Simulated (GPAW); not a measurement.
# Te K-edge XANES of zinc-blende (ZnTe)₁₋ₓ(CdTe)ₓ at x = 1, part 2 of 2

Aim: the Te K edge in zinc-blende (ZnTe)₁₋ₓ(CdTe)ₓ at x = 1, one member of a composition series.

GPAW 26.7.0; X-ray absorption from dipole matrix elements to empty bands, plane-wave PAW LDA.

So far. Step 2 (Ground state of the crystal): The mesh shows a gap of 0.51 eV. The excited electron is kept all the same, so that all members of the series, with or without a gap, are treated alike.

## (4) Spectrum with XCH, Te atom 2

The holes are 9.2 Å apart. In GPAW the data set carries the hole's charge, so charge=0 means a charged cell and charge=-1 a neutral one. The excited electron is kept in the cell, where it fills the lowest empty states and screens the hole. After the field has converged, empty bands are computed with the density fixed and the dipole matrix elements are summed.

The absorber has 4 Cd at 2.81 Å (tetrahedral).

Contents of xas.py:

```python
import numpy as np
from ase import Atoms
from ase.parallel import parprint, paropen
from gpaw import GPAW, PW, FermiDirac, Mixer, MixerDif, setup_paths
from gpaw.test import gen
setup_paths.insert(0, '.')
gen('Te', name='fch1s', xcname='LDA', corehole=(1, 0, 1), write_xml=True)
from gpaw.mpi import world
world.barrier()

atoms = Atoms('CdTeCdTeCdTeCdTeCdTeCdTeCdTeCdTe',
    cell=[[0, 6.481, 6.481],
     [6.481, 0, 6.481],
     [6.481, 6.481, 0]],
    scaled_positions=[[0, 0, 0],
     [0.125, 0.125, 0.125],
     [0, 0, 0.5],
     [0.125, 0.125, 0.625],
     [0, 0.5, 0],
     [0.125, 0.625, 0.125],
     [0, 0.5, 0.5],
     [0.125, 0.625, 0.625],
     [0.5, 0, 0],
     [0.625, 0.125, 0.125],
     [0.5, 0, 0.5],
     [0.625, 0.125, 0.625],
     [0.5, 0.5, 0],
     [0.625, 0.625, 0.125],
     [0.5, 0.5, 0.5],
     [0.625, 0.625, 0.625]],
    pbc=True)
atoms.calc = calc = GPAW(legacy_gpaw=True, mode=PW(400, force_complex_dtype=True), xc='LDA', setups={1: 'fch1s'},
    kpts={'size': (3, 3, 3), 'gamma': True}, occupations=FermiDirac(0.04),
    charge=-1, mixer=Mixer(0.1, 5, 50), maxiter=150,
    convergence={'density': 0.0001, 'eigenstates': 1e-6}, txt='scf.txt')
energy = atoms.get_potential_energy() + calc.get_reference_energy()
ef = calc.get_fermi_level()
out = dict(energy=energy, fermi=ef, forces=atoms.get_forces().tolist())
parprint(f'all-electron energy {energy:.4f} eV, Fermi level {ef:.4f} eV')
ev = np.array([[calc.get_eigenvalues(k, s) for k in range(len(calc.get_ibz_k_points()))] for s in range(calc.get_number_of_spins())])
out['homo'], out['lumo'], out['counts'] = ev[ev < ef].max(), ev[ev > ef].min(), sorted(set((ev < ef).sum((0, 2)).tolist()))
out['filled'] = (ev[:, 0] < ef).sum(1).tolist()

from ase.units import Ha
from gpaw.xas import dipole_matrix_elements
nb = int(calc.get_number_of_electrons() / 2) + 277
top, nb = nb, nb + 8 + nb // 12
nscf = calc.fixed_density(kpts={'size': (3, 3, 3), 'gamma': True}, nbands=nb,
    convergence={'bands': top, 'eigenstates': 5e-3}, maxiter=60, txt='nscf.txt')
cell = atoms.cell.array
ops = [cell.T @ U.T @ np.linalg.inv(cell.T) for U in nscf.wfs.kd.symmetry.op_scc]
filled = [72]  # bands filled in the ground state, by spin
E = np.arange(-6, 30, 0.1)
fwhm = np.interp(E, [4, 25], [9.89, 9.89])
Y, X, zero, highest = 0, 0, 1e9, 1e9
for spin in range(nscf.get_number_of_spins()):
    wfs = nscf.wfs
    mine = wfs.bd.get_slice()  # this rank's bands
    A = dipole_matrix_elements(wfs.setups[1])
    eps = np.zeros((wfs.kd.nibzkpts, nb))
    d = np.zeros((3, A.shape[1], wfs.kd.nibzkpts, nb), complex)
    for kpt in wfs.kpt_u:
        if kpt.s == spin and 1 in kpt.P_ani:
            eps[kpt.k, mine] = kpt.eps_n * Ha
            d[:, :, kpt.k, mine] = (kpt.weight * wfs.nspins / 2) ** 0.5 * np.inner(A, kpt.P_ani[1])
    world.sum(eps)
    world.sum(d)
    T = np.einsum('amkn,bmkn->abkn', d, d.conj()).real
    T = sum(np.einsum('ai,ijkn,bj->abkn', R, T, R) for R in ops) / len(ops)
    empty = np.ones_like(eps, bool) & (np.arange(nb) >= filled[spin])
    zero, highest = min(zero, eps[empty].min()), min(highest, eps[:, top - 1].min())
    lines = [(eps, T, empty)] if spin == 0 else lines + [(eps, T, empty)]
for eps, T, empty in lines:
    f = np.einsum('aakn->akn', T).reshape(3, -1)
    x = eps.ravel() - zero
    w = np.interp(x, E, fwhm) / 2.35482
    g = np.exp(-0.5 * ((E[:, None] - x) / w) ** 2) / (w * (2 * np.pi) ** 0.5)
    Y = Y + (f * empty.ravel()) @ g.T
    X = X + (f * ~empty.ravel()) @ g.T
out.update(E=E.round(2).tolist(), xas=Y.tolist(), xes=X.tolist(), zero=zero, valid=highest - zero, nk=len(eps), nb=nb)
for i in range(0, len(E), 10):
    parprint(f'{E[i]:7.2f}', *(f'{v:10.3e}' for v in Y[:, i]))
import json
with paropen('out.json', 'w') as f:
    json.dump(out, f)
```

Launch:

```sh
$ OMP_NUM_THREADS=1 mpirun -n 4 gpaw python xas.py
```

Numbers of over 12 decimals in the logs are rounded to 6 here.

The program printed:

```text
Input parameters:
  charge: -1
  convergence: {density: 0.0001,
                eigenstates: 1e-06}
  kpts: {gamma: True,
         size: (3, 3, 3)}
  maxiter: 150
  mixer: {backend: pulay,
          beta: 0.1,
          method: separate,
          nmaxold: 5,
          weight: 50}
  mode: {ecut: 400.0,
         force_complex_dtype: True,
         name: pw}
  occupations: {fixmagmom: False,
                name: fermi-dirac,
                width: 0.04}
  setups: {1: fch1s}

Initialize ...

[... PAW data sets ...]

Reference energy: -2661502.532643  # eV

Spin-paired calculation

[... convergence settings ...]
Symmetries present (total): 6
  [... symmetry matrices ...]

27 k-points: 3 x 3 x 3 Monkhorst-Pack grid
6 k-points in the irreducible part of the Brillouin zone
       k-points in crystal coordinates                weights
   0:     0.00000000    0.00000000    0.00000000          1/27
   1:     0.33333333    0.00000000   -0.33333333          6/27
   2:     0.33333333    0.00000000    0.00000000          6/27
   3:     0.33333333    0.33333333   -0.33333333          6/27
   4:     0.33333333    0.33333333    0.00000000          6/27
   5:     0.33333333    0.33333333    0.33333333          2/27

Wave functions: Plane wave expansion
  Cutoff energy: 400.000 eV
  Number of coefficients (min, max): 9841, 9925
  Pulay-stress correction: 0.000000 eV/Ang^3 (de/decut=0.000000)
  Using FFTW library
  Wavefunction extrapolation:
    Improved wavefunction reuse through dual PAW basis

Occupation numbers: Fermi-Dirac:
  width: 0.0400  # eV

Eigensolver
   Davidson(niter=2)

Densities:
  Coarse grid: 45*45*45 grid
  Fine grid: 90*90*90 grid
  Total Charge: 0.000000

Density mixing:
  Method: separate
  Backend: pulay
  Linear mixing parameter: 0.1
  old densities: 5
  Width of damping distribution: 1.1
  Damping of long wavelength oscillations: 50

[... Hamiltonian set-up ...]
Number of atoms: 16
Number of atomic orbitals: 104
Number of bands in calculation: 91
Number of valence electrons: 145
Bands to converge: occupied

... initialized

Initializing position-dependent things.

Density initialized from atomic densities
Creating initial wave functions:
  91 bands from LCAO basis set

                                Te

                      Te
                           Cd
                 Cd     Te

              Te              Te
                   CTe
         Cd              Cd

               Cd     Te
            Te
                 Cd

       Cd

Atomic positions and initial magnetic moments

Positions:
   0 Cd     0.000000    0.000000    0.000000    ( 0.0000,  0.0000,  0.0000)
   1 Te     1.620250    1.620250    1.620250    ( 0.0000,  0.0000,  0.0000)
   2 Cd     3.240500    3.240500    0.000000    ( 0.0000,  0.0000,  0.0000)
   3 Te     4.860750    4.860750    1.620250    ( 0.0000,  0.0000,  0.0000)
   4 Cd     3.240500    0.000000    3.240500    ( 0.0000,  0.0000,  0.0000)
   5 Te     4.860750    1.620250    4.860750    ( 0.0000,  0.0000,  0.0000)
   6 Cd     6.481000    3.240500    3.240500    ( 0.0000,  0.0000,  0.0000)
[...]
13 Te     4.860750    4.860750    8.101250    ( 0.0000,  0.0000,  0.0000)
  14 Cd     6.481000    6.481000    6.481000    ( 0.0000,  0.0000,  0.0000)
  15 Te     8.101250    8.101250    8.101250    ( 0.0000,  0.0000,  0.0000)

Unit cell:
           periodic     x           y           z      points  spacing
  1. axis:    yes    0.000000    6.481000    6.481000    45     0.1663
  2. axis:    yes    6.481000    0.000000    6.481000    45     0.1663
  3. axis:    yes    6.481000    6.481000    0.000000    45     0.1663

  Lengths:   9.165518   9.165518   9.165518
  Angles:   60.000000  60.000000  60.000000

Effective grid spacing dv^(1/3) = 0.1815

iter:   1   -62.093645
iter:   2   -60.424086   -1.83  -1.27
iter:   3   -58.241104   -1.25  -1.33
iter:   4   -58.234307   -3.15  -1.59
iter:   5   -58.132087   -2.73  -1.61
iter:   6   -58.099860   -2.94  -2.27
iter:   7   -58.091771c  -3.56  -2.40
iter:   8   -58.090178c  -4.87  -3.07
iter:   9   -58.089952c  -4.80  -3.21
iter:  10   -58.089906c  -5.87  -3.50
iter:  11   -58.089936c  -5.91  -3.60
iter:  12   -58.089896c  -6.13c -3.98
iter:  13   -58.089897c  -7.46c -4.16c

Converged after 13 iterations.

Dipole moment: (-36.979968, -36.979968, -36.979968) |e|*Ang

Energy contributions relative to reference atoms: (reference = -2661502.532643)

Kinetic:       +150.883363
Potential:     -141.992434
External:        +0.000000
XC:             -69.109356
Entropy (-ST):   -0.012992
Local:           +2.135026
SIC:             +0.000000
--------------------------
Free energy:    -58.096393
Extrapolated:   -58.089897

Showing only first 2 kpts
 Kpt  Band  Eigenvalues  Occupancy
  0    70      3.40509    2.00000
  0    71      3.40509    2.00000
  0    72      3.75272    2.00000
  0    73      4.88247    1.99085

  1    70      2.46426    2.00000
  1    71      3.05524    2.00000
  1    72      5.53339    0.00004
[...]
Fermi level: 5.09777

No gap
No difference between direct/indirect transitions

Forces in eV/Ang:
  0 Cd   -0.42565   -0.42565   -0.42565
  1 Te    0.00001    0.00001    0.00001
  2 Cd    0.42565    0.42565   -0.42565
  3 Te   -0.00000   -0.00000    0.05794
  4 Cd    0.42565   -0.42565    0.42565
  5 Te   -0.00000    0.05794   -0.00000
  6 Cd    0.02759   -0.02759   -0.02759
[...]
13 Te    0.00000    0.00000   -0.05794
 14 Cd    0.02759    0.02759    0.02759
 15 Te   -0.00000   -0.00000   -0.00000
Scalar-relativistic atomic LDA calculation for Te (Tellurium, Z=52)
Core hole in 1s state (1s occupation: 1.0)
750 radial gridpoints.
|------------------------------------------------|
|------------------------------------------------|
[... the atom generator's iteration count ...]

Energy contributions:
-------------------------
Kinetic:    +5831.321357
XC:          -153.513662
Potential: -11291.352197
-------------------------
Total:      -5613.544503

state      eigenvalue         ekin         rmax
-----------------------------------------------
1s^1.0 : -1185.210848  1493.397688        0.018
2s^2.0 :  -184.998891   318.100813        0.100
2p^6.0 :  -168.074627   302.795167        0.080
3s^2.0 :   -37.640471    92.789286        0.288
3p^6.0 :   -31.872313    86.742867        0.280
3d^10.0:   -22.685311    79.709545        0.231
4s^2.0 :    -6.878637    26.496093        0.685
4p^6.0 :    -5.026799    23.022209        0.715
4d^10.0:    -2.212504    16.857816        0.777
5s^2.0 :    -0.963070     4.683437        1.695
5p^4.0 :    -0.571806     3.187339        1.973
-----------------------------------------------
(units: Bohr and Hartree)

Generating PAW setup
Kinetic energy of the core from tauc = 5969.273166888248
Cutoffs:
rc(s)=2.230
rc(p)=2.260
rc(d)=2.340
rc(vbar)=2.160
rc(comp)=2.160
rc(nct)=2.340

Kinetic energy of the core states: 5809.205126
Charge: 1.0
Core electrons: 45.0
Valence electrons: 6.0
Pseudo-core charge: 1.309408
Shape function alpha=2.143
Pseudo-electron charge 8.249732
state    eigenvalue         norm
--------------------------------
5s(2) :    -0.963070     1.337789
*s    :     0.036930
5p(4) :    -0.571806     1.066187
*p    :     0.428194
*d    :     0.000000
--------------------------------

Diagonalizing with gridspacing h=0.050

state   all-electron     PAW
-------------------------------
5s:      -0.963070    -0.968339
5p:      -0.571806    -0.574561
*d:                   -0.150635
*f:                   -0.022715
-------------------------------
all-electron energy -2661560.6225 eV, Fermi level 5.0978 eV
[...]
27.00  1.252e-08  1.252e-08  1.252e-08
  28.00  1.251e-08  1.251e-08  1.251e-08
  29.00  1.236e-08  1.236e-08  1.236e-08
```

The job ended after 4.8 min (4 MPI ranks of Arm Neoverse V2, shared host; peak memory 0.56 GiB).

The Te K spectrum, Te atom 2, excited-electron core hole (neutral cell) (energy from the bottom of the conduction band, which holds the excited electron; intensity scaled to a mean of 1 over the first 20 eV):

```csv
E (eV),intensity
-2.0,0.34
-0.5,0.51
1.0,0.70
2.5,0.88
4.0,1.02
5.5,1.10
7.0,1.12
8.5,1.10
10.0,1.06
11.5,1.02
13.0,1.00
14.5,1.00
16.0,1.01
17.5,1.02
19.0,1.03
20.5,1.03
22.0,1.02
23.5,1.02
25.0,1.03
26.5,1.04
28.0,1.04
29.5,1.02
```

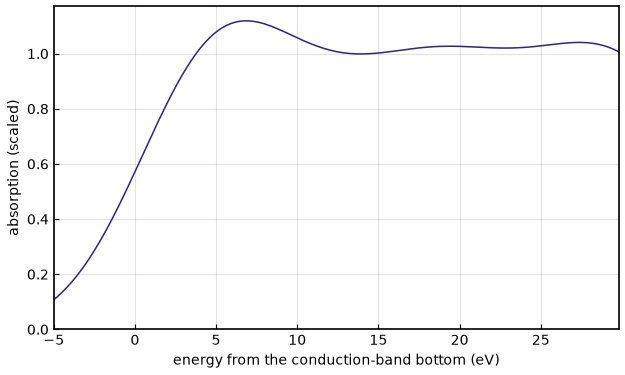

The Te K edge, Te atom 2, excited-electron core hole (neutral cell): main maxima at 6.8 eV.

Main maxima below 24 eV (height): 6.8 eV (1.12). A K edge sees empty p states on the absorber.

The energy difference (zero at 31877 eV) isn't read as a photon energy: for so heavy an absorber the terms left out (the hole's spin, the functional's error) amount to tens of eV or more.

## (5) What came out

```json
{"absorber and edge": "Te K, atom 2 of the ground-state input (counted from 1)", "surroundings": "4 Cd at 2.81 Å (tetrahedral)", "highest intensity below 24 eV": "6.8 eV above the zero, height 1.12"}
```

The Te K edge of atom 2, with 4 Cd at 2.81 Å (tetrahedral), has its highest intensity of the first 24 eV at 6.8 eV above the zero, 1.1 times the mean level of the first 20 eV (Gaussian full width 9.89 eV). The script folds with a Gaussian, whereas the core hole's own line is a Lorentzian, so the onset is too steep and the first peak too high. Lifetime broadening is put in by hand, and intensities beyond about 20 eV depend on it and on the partial waves.

[Banner, clock and machine lines of the logs are left out without a mark of their own.]

[Logs are printed without paths, hosts, clocks, repeated set-up lines and the standing remarks that a program may print on its own settings, such as how far it seeks lower states.]

[Hosts, paths, dates, database ids (printed as entryN), source tags and the programs' standing remarks are cut or masked in the printed files.]

[Lists of maxima count a maximum above −3 eV only where it reaches 4 % of the highest in the window and stands out from its surroundings by 2 % of it (1.5 % where it reaches 55 %); shoulders and weaker maxima are passed over, and of the rest the first, up to two pre-edge ones and the few strongest are named.]
